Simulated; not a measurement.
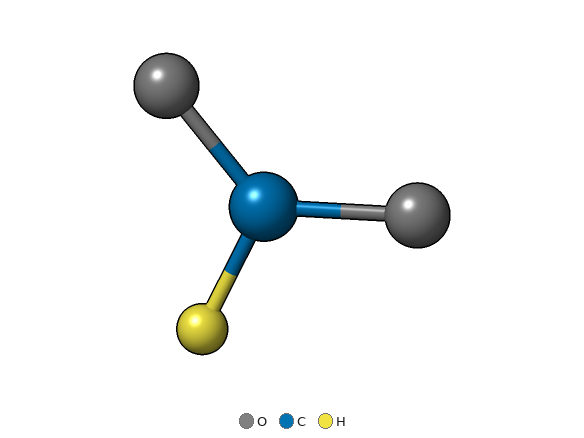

Figure made from data computed with an electronic-structure code.

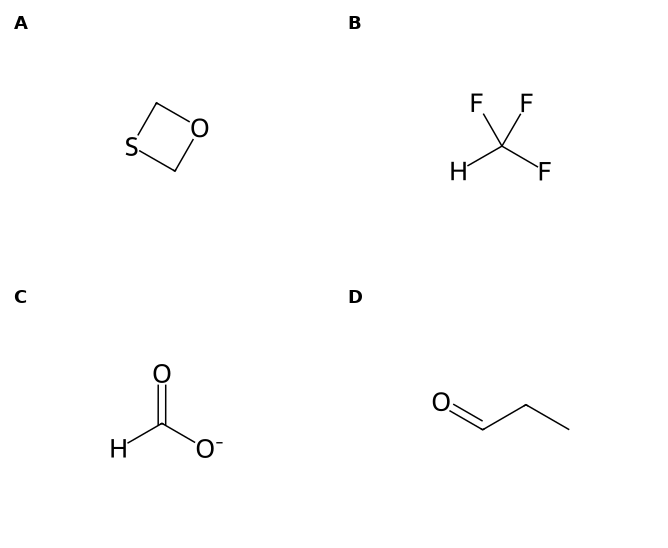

### Which structural formula matches the 3D model?

C, `O=C[O-]`.

Time and hardware: 4 timed runs behind this took 2.9 to 5.5 s of wall time each, on 2 to 4 threads of various Arm Neoverse and Intel Xeon processors. Shared hosts; development build.
